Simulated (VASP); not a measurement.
# O on Ag(111): which site?, part 4 of 7

Which site of Ag(111) does O prefer, and what does it do to the work function?

VASP 6.6.1, plane waves and PAW; the level of theory is named at each step.

So far. Step 3 (Relaxing the slab): The run ended after 7 ionic steps, 0.007 eV below its first step, once the forces on the free atoms met EDIFFG = -0.03. Step 4 (Potential and states of the slab): The vacuum level lies 4.49 eV above the Fermi level at the upper face; both faces agree, as the slab has next to no dipole.

## Step 5: Relaxing the adsorbate, site ontop

This step: PBE; plane waves and PAW (Ag, O) (VASP 6.6.1).

System of this step: Ag12O (Ag(111)). The cell holds 13 atoms: 12 Ag and 1 O. Its edges and angles: a = 5.862 Å, b = 5.862 Å, c = 19.787 Å, α = 90.0°, β = 90.0°, γ = 60.0°. It derives from Ag. O over the ontop site of Ag(111). Vacuum lies along c.

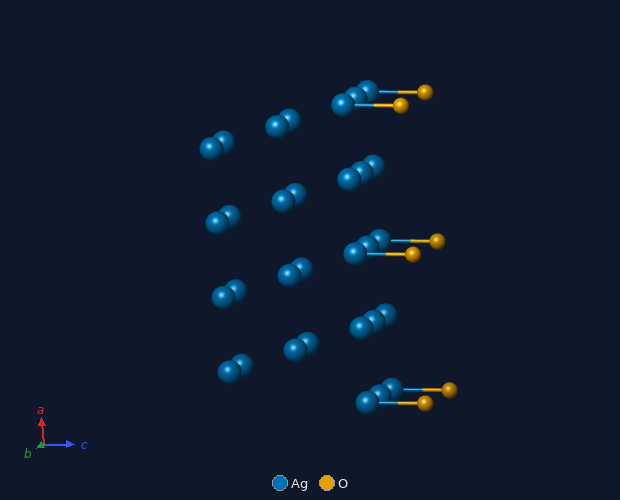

The cell of this step (silver blue, oxygen orange). 2×1×1 cells are drawn. Some periodic images of atoms are drawn too.

The adsorbate starts over a high-symmetry site, and it relaxes with the upper layers within that symmetry.

File INCAR:

```
SYSTEM = Ag12O
PREC = Normal
ENCUT = 440
EDIFF = 1E-05
NELM = 120
ISMEAR = 1
SIGMA = 0.15
LREAL = Auto
ALGO = Fast
GGA = PE
NBANDS = 85
LASPH = .TRUE.
LORBIT = 11
LWAVE = .FALSE.
LCHARG = .FALSE.
KPAR = 4
IBRION = 2
NSW = 50
ISIF = 2
EDIFFG = -0.03
POTIM = 0.4
MAXMIX = 40
IDIPOL = 3
LDIPOL = .TRUE.
DIPOL = 0.5 0.5 0.515
```

File POSCAR:

```
Ag12O
1.0
    5.8624623566      0.0000000000      0.0000000000
    2.9312311783      5.0770413295      0.0000000000
    0.0000000000      0.0000000000     19.7866804700
Ag O
12 1
Selective dynamics
Direct
    0.1666666700      0.1666666700      0.3790428600  F F F
    0.6666666700      0.1666666700      0.3790428600  F F F
    0.1666666700      0.6666666700      0.3790428600  F F F
    0.6666666700      0.6666666700      0.3790428600  F F F
    0.8333333300      0.3333333300      0.4985386100  T T T
    0.3333333300      0.3333333300      0.4985386100  T T T
    0.8333333300      0.8333333300      0.4985386100  T T T
    0.3333333300      0.8333333300      0.4985386100  T T T
    0.0000000000      0.0000000000      0.6181420100  T T T
    0.5000000000      0.0000000000      0.6181420100  T T T
    0.0000000000      0.5000000000      0.6181420100  T T T
    0.5000000000      0.5000000000      0.6181420100  T T T
    0.0000000000      0.0000000000      0.7141662000  T T T
```

File KPOINTS:

```
Automatic mesh
0
Gamma
6 6 1
0 0 0
```

The projector-augmented-wave data sets are Ag and O (PBE family, release 64).

On the command line:

```sh
$ mpirun -np 4 vasp_std
```

What it wrote:

```text
[banner, memory and clock lines left out]
running    4 mpi-ranks, on    1 nodes
 distrk:  each k-point on    1 cores,    4 groups
 distr:  one band on    1 cores,    1 groups

 POSCAR found type information on POSCAR AgO
 POSCAR found :  2 types and      13 ions
 LDA part: xc-table for (Slater+PW92), standard interpolation
 POSCAR, INCAR and KPOINTS ok, starting setup
 FFT: planning ... GRIDC
 FFT: planning ... GRID_SOFT
 FFT: planning ... GRID
 WAVECAR not read
 entering main loop
       N       E                     dE             d eps       ncg     rms          rms(c)
DAV:   1     0.812854608357E+03    0.81285E+03   -0.58278E+04  1206   0.123E+03
DAV:   2     0.368860761492E+01   -0.80917E+03   -0.76779E+03  1309   0.283E+02
DAV:   3    -0.397315232442E+02   -0.43420E+02   -0.42392E+02  1338   0.599E+01
DAV:   4    -0.406474137320E+02   -0.91589E+00   -0.91366E+00  1319   0.903E+00
DAV:   5    -0.406641538241E+02   -0.16740E-01   -0.16733E-01  1374   0.122E+00    0.202E+01
RMM:   6    -0.463512154231E+02   -0.56871E+01   -0.15195E+01  1194   0.139E+01    0.306E+01
RMM:   7    -0.367745373351E+02    0.95767E+01   -0.13371E+01  1195   0.895E+00    0.134E+01
RMM:   8    -0.342224775836E+02    0.25521E+01   -0.13940E+00  1192   0.361E+00    0.729E+00
RMM:   9    -0.338577802927E+02    0.36470E+00   -0.97803E-01  1208   0.249E+00    0.638E+00
RMM:  10    -0.336348151810E+02    0.22297E+00   -0.32374E-01  1199   0.154E+00    0.375E+00
RMM:  11    -0.335684219329E+02    0.66393E-01   -0.24568E-01  1216   0.101E+00    0.223E+00
RMM:  12    -0.335207779600E+02    0.47644E-01   -0.28194E-02  1194   0.400E-01    0.361E-01
RMM:  13    -0.335258525124E+02   -0.50746E-02   -0.33068E-03  1195   0.187E-01    0.720E-01
RMM:  14    -0.335245658846E+02    0.12866E-02   -0.83122E-03  1233   0.188E-01    0.620E-01
RMM:  15    -0.335215892792E+02    0.29766E-02   -0.21773E-03  1224   0.958E-02    0.491E-02
RMM:  16    -0.335218085282E+02   -0.21925E-03   -0.35318E-04  1166   0.433E-02    0.127E-01
RMM:  17    -0.335217375726E+02    0.70956E-04   -0.32067E-04  1143   0.337E-02    0.224E-02
RMM:  18    -0.335219488016E+02   -0.21123E-03   -0.14092E-04  1006   0.240E-02    0.222E-02
RMM:  19    -0.335220917527E+02   -0.14295E-03   -0.42838E-05   799   0.124E-02    0.992E-03
RMM:  20    -0.335221634162E+02   -0.71664E-04   -0.13587E-05   743   0.700E-03    0.352E-03
RMM:  21    -0.335221868833E+02   -0.23467E-04   -0.37122E-06   552   0.392E-03    0.340E-03
RMM:  22    -0.335221884854E+02   -0.16021E-05   -0.17275E-06   362   0.298E-03
   1 F= -.33522188E+02 E0= -.33512803E+02  d E =-.335222E+02
 curvature:   0.00 expect dE= 0.000E+00 dE for cont linesearch  0.000E+00
 trial: gam= 0.00000 g(F)=  0.449E-01 g(S)=  0.000E+00 ort = 0.000E+00 (trialstep = 0.100E+01)
 search vector abs. value=  0.449E-01
 bond charge predicted
       N       E                     dE             d eps       ncg     rms          rms(c)
DAV:   1    -0.335244475468E+02   -0.22607E-02   -0.11180E+01  1235   0.101E+01    0.108E+00
RMM:   2    -0.335427397736E+02   -0.18292E-01   -0.18361E-01  1194   0.151E+00    0.111E+00
RMM:   3    -0.335724592151E+02   -0.29719E-01   -0.62995E-02  1195   0.711E-01    0.184E+00
RMM:   4    -0.335518078249E+02    0.20651E-01   -0.59389E-03  1198   0.280E-01    0.130E+00
RMM:   5    -0.335388061942E+02    0.13002E-01   -0.50492E-03  1206   0.188E-01    0.379E-01
RMM:   6    -0.335384503659E+02    0.35583E-03   -0.17447E-03  1216   0.103E-01    0.648E-02
RMM:   7    -0.335386028033E+02   -0.15244E-03   -0.28409E-04  1143   0.506E-02    0.148E-02
RMM:   8    -0.335386198140E+02   -0.17011E-04   -0.61838E-05   858   0.239E-02    0.830E-03
RMM:   9    -0.335386443714E+02   -0.24557E-04   -0.29727E-05   769   0.128E-02    0.337E-02
RMM:  10    -0.335386461434E+02   -0.17720E-05   -0.11913E-05   701   0.789E-03
   2 F= -.33538646E+02 E0= -.33529387E+02  d E =-.164577E-01
[... from here on, the cycles between the ionic steps are left out ...]
   3 F= -.33539398E+02 E0= -.33530106E+02  d E =-.172093E-01
   4 F= -.33539397E+02 E0= -.33530111E+02  d E =-.172082E-01
   5 F= -.33542235E+02 E0= -.33532968E+02  d E =-.283867E-02
   6 F= -.33549805E+02 E0= -.33540568E+02  d E =-.104088E-01
   7 F= -.33559703E+02 E0= -.33550568E+02  d E =-.203062E-01
   8 F= -.33560709E+02 E0= -.33551620E+02  d E =-.213123E-01
   9 F= -.33562999E+02 E0= -.33553828E+02  d E =-.228962E-02
  10 F= -.33563157E+02 E0= -.33554000E+02  d E =-.244797E-02
  11 F= -.33562325E+02 E0= -.33553164E+02  d E =0.831996E-03
 trial-energy change:    0.000832  1 .order    0.001086   -0.004743    0.006916
 step:   1.3404(harm=  1.2421)  dis= 0.00398  next Energy=   -33.564220 (dE=-0.106E-02)
 bond charge predicted
       N       E                     dE             d eps       ncg     rms          rms(c)
DAV:   1    -0.335623826224E+02   -0.62260E-04   -0.21644E+00  1235   0.466E+00    0.264E-01
RMM:   2    -0.335637766111E+02   -0.13940E-02   -0.16070E-02  1198   0.587E-01    0.358E-02
RMM:   3    -0.335639851650E+02   -0.20855E-03   -0.20589E-03  1204   0.215E-01    0.246E-02
RMM:   4    -0.335640292014E+02   -0.44036E-04   -0.42638E-04  1229   0.918E-02    0.117E-02
RMM:   5    -0.335640478995E+02   -0.18698E-04   -0.11492E-04  1163   0.448E-02    0.838E-03
RMM:   6    -0.335640528154E+02   -0.49158E-05   -0.23267E-05   729   0.194E-02
  12 F= -.33564053E+02 E0= -.33554892E+02  d E =-.895849E-03
 curvature:  -1.13 expect dE=-0.163E-03 dE for cont linesearch -0.147E-05
 trial: gam= 0.16336 g(F)=  0.144E-03 g(S)=  0.000E+00 ort = 0.607E-04 (trialstep = 0.271E+01)
 search vector abs. value=  0.240E-03
 reached required accuracy - stopping structural energy minimisation
```

Wall time 7.3 min (4 MPI ranks of AMD EPYC 7R43, shared host); peak memory 1.8 GiB; 29 min of CPU time.

OUTCAR, selected parts (step 5):

```text
   k-points           NKPTS =      7   k-points in BZ     NKDIM =      7   number of bands    NBANDS=     85

   NELECT =     138.0000    total number of electrons

 dipolmoment           0.000000      0.000000      0.353733 electrons x Angstroem

 E-fermi :  -0.5179

 k-point     1 :       0.0000    0.0000    0.0000
  band No.  band energies     occupation
    ...
     63      -3.1895      2.00000
     64      -1.8794      2.00000
     65      -1.4014      2.00000
     66      -1.4009      2.00000
     67      -0.6894      2.06864
     68      -0.1144     -0.00095
     69       0.0095     -0.00001
     70       0.0095     -0.00001
     71       0.6534     -0.00000
     72       0.7325     -0.00000
    ...

  Total       -3.0907202     -3.0907202      0.0705851      0.0000000      0.0000000      0.0000000
  in kB       -8.4082683     -8.4082683      0.1920259      0.0000000      0.0000000      0.0000000
  external PRESSURE =      -5.5415036 kB  Pullay stress =       0.0000000 kB

 POSITION                                       TOTAL-FORCE (eV/Angst)
 -----------------------------------------------------------------------------------
      1.46562      0.84617      7.50000        -0.004827     -0.002787      0.001775
      4.39685      0.84617      7.50000         0.004827     -0.002787      0.001775
      2.93123      3.38469      7.50000        -0.000000      0.005574      0.001775
      5.86246      3.38469      7.50000        -0.000000     -0.000000      0.002689
      5.86246      1.70513      9.87363         0.000000     -0.005592     -0.024049
      2.93123      1.69235      9.90369        -0.000000     -0.000000      0.025831
      7.31701      4.22448      9.87363         0.004843      0.002796     -0.024049
      4.40791      4.22448      9.87363        -0.004843      0.002796     -0.024049
      0.00000      0.00000     12.11844        -0.000000     -0.000000      0.027266
      2.93123      0.00205     12.29038        -0.000000     -0.001655      0.008964
      1.46739      2.53750     12.29038        -0.001433      0.000827      0.008964
      4.39507      2.53750     12.29038         0.001433      0.000827      0.008964
      0.00000      0.00000     14.06645        -0.000000     -0.000000     -0.015855
 -----------------------------------------------------------------------------------
    total drift:                                0.000046      0.000027      0.015232

  FREE ENERGIE OF THE ION-ELECTRON SYSTEM (eV)
  ---------------------------------------------------
  free  energy   TOTEN  =       -33.5640528154 eV

  energy  without entropy=      -33.5365693491  energy(sigma->0) =      -33.55489166

 vacuum level on the upper side and lower side of the slab         6.023         3.885

[... 7 parts as in an earlier step ...]

[... 10 further parts left out ...]
```

CONTCAR:

```
Ag12O
   1.00000000000000
     5.8624623566000000    0.0000000000000000    0.0000000000000000
     2.9312311783000000    5.0770413295000001    0.0000000000000000
     0.0000000000000000    0.0000000000000000   19.7866804700000003
  Ag              O
    12     1
Selective dynamics
Direct
     0.1666666699999979    0.1666666699999979    0.3790428599999984   F   F   F
     0.6666666699999979    0.1666666699999979    0.3790428599999984   F   F   F
     0.1666666699999979    0.6666666699999979    0.3790428599999984   F   F   F
     0.6666666699999979    0.6666666699999979    0.3790428599999984   F   F   F
     0.8320748940099043    0.3358502019801974    0.4990039780151525   T   T   T
     0.3333333300000021    0.3333333300000021    0.5005229840756721   T   T   T
     0.8320748940099043    0.8320748940099043    0.4990039780151525   T   T   T
     0.3358502019801974    0.8320748940099043    0.4990039780151525   T   T   T
     0.0000000000000000    0.0000000000000000    0.6124544966251992   T   T   T
     0.4997984119856103    0.0004031760287795    0.6211440118841064   T   T   T
     0.0004031760287795    0.4997984119856103    0.6211440118841064   T   T   T
     0.4997984119856103    0.4997984119856103    0.6211440118841064   T   T   T
     0.0000000000000000    0.0000000000000000    0.7109049017957985   T   T   T
```

Step by step:

```
step  energy less that of the first step (eV)  largest force (eV/Å)
   1                                   0.0000                0.8972
   2                                  -0.0165                0.3441
   3                                  -0.0172                0.1944
   4                                  -0.0172                0.2138
   5                                  -0.0200                0.1889
   6                                  -0.0276                0.1474
   7                                  -0.0375                0.0789
   8                                  -0.0385                0.1101
   9                                  -0.0408                0.1838
  10                                  -0.0410                0.1407
  11                                  -0.0401                0.2169
  12                                  -0.0419                0.0273
```

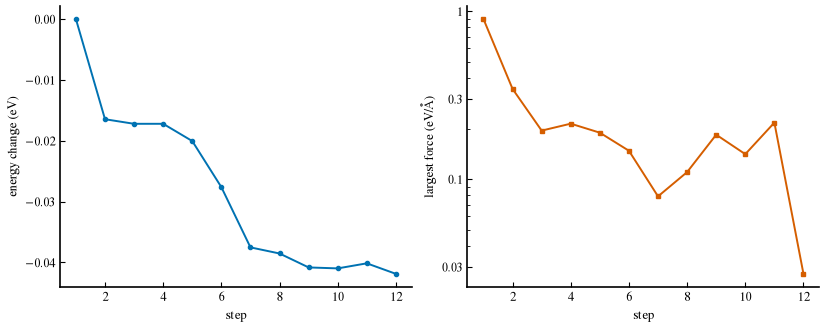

Energy and largest force along the relaxation.

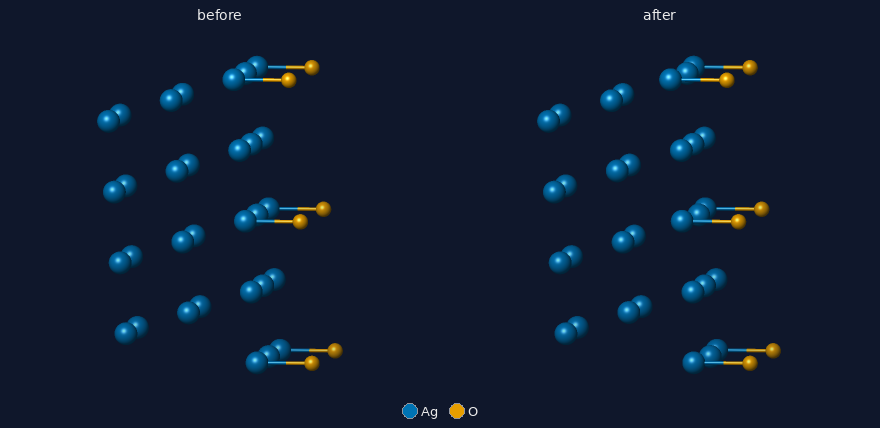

The structure before and after the relaxation, drawn at the same scale.

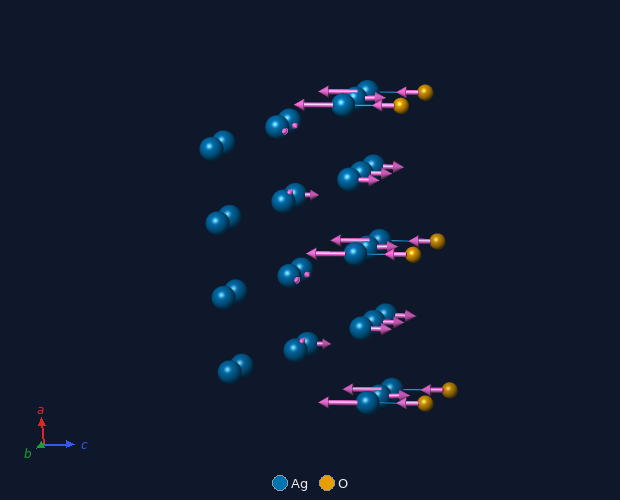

Displacements in the relaxation, exaggerated; the longest in the cell stands for 0.11 Å. 2×1×1 cells are drawn. Some periodic images of atoms are drawn too.

The atoms that moved most (Å):

```
atom      dx      dy      dz  length
 Ag9   0.000   0.000  -0.113   0.113
 O13   0.000   0.000  -0.065   0.065
Ag11   0.002  -0.001   0.059   0.059
Ag12  -0.002  -0.001   0.059   0.059
Ag10   0.000   0.002   0.059   0.059
 Ag6   0.000   0.000   0.039   0.039
 Ag7  -0.011  -0.006   0.009   0.016
 Ag8   0.011  -0.006   0.009   0.016
```

Final coordinates:

```xyz
13
Lattice="5.8625 0.0000 0.0000 2.9312 5.0770 0.0000 0.0000 0.0000 19.7867" Properties=species:S:1:pos:R:3
Ag    1.4656    0.8462    7.5000
Ag    4.3968    0.8462    7.5000
Ag    2.9312    3.3847    7.5000
Ag    5.8625    3.3847    7.5000
Ag    5.8625    1.7051    9.8736
Ag    2.9312    1.6923    9.9037
Ag    7.3170    4.2245    9.8736
Ag    4.4079    4.2245    9.8736
Ag    0.0000    0.0000   12.1184
Ag    2.9312    0.0020   12.2904
Ag    1.4674    2.5375   12.2904
Ag    4.3951    2.5375   12.2904
O     0.0000    0.0000   14.0664
```

Numbers from this step:

- electronic cycles: 90
- electrons: 138
- free energy (TOTEN): -33.56 eV
- energy at zero smearing: -33.55 eV
- Fermi energy: -0.5179 eV
- dipole moment: 0, 0, 0.3537 e·Å

The run ended after 12 ionic steps, 0.042 eV below its first step, once the forces on the free atoms met EDIFFG = -0.03.

VASP counts the dipole in electrons times Å, so a positive number points the physical dipole along −c.

(Continued in part 5 of 7.)

[Lines on the potential files, build, host, timing and source positions are cut from VASP's logs without a mark.]

[Logs are printed without paths, hosts, clocks, repeated set-up lines and the standing remarks that a program may print on its own settings, such as how far it seeks lower states.]

[Hosts, paths, dates, database ids (printed as entryN), source tags and the programs' standing remarks are cut or masked in the printed files.]

[Runs that stopped without an error message from VASP are left out.]

[In band tables of VASP the shares of atoms and orbitals are scaled to a sum of 1 inside the atoms' spheres.]
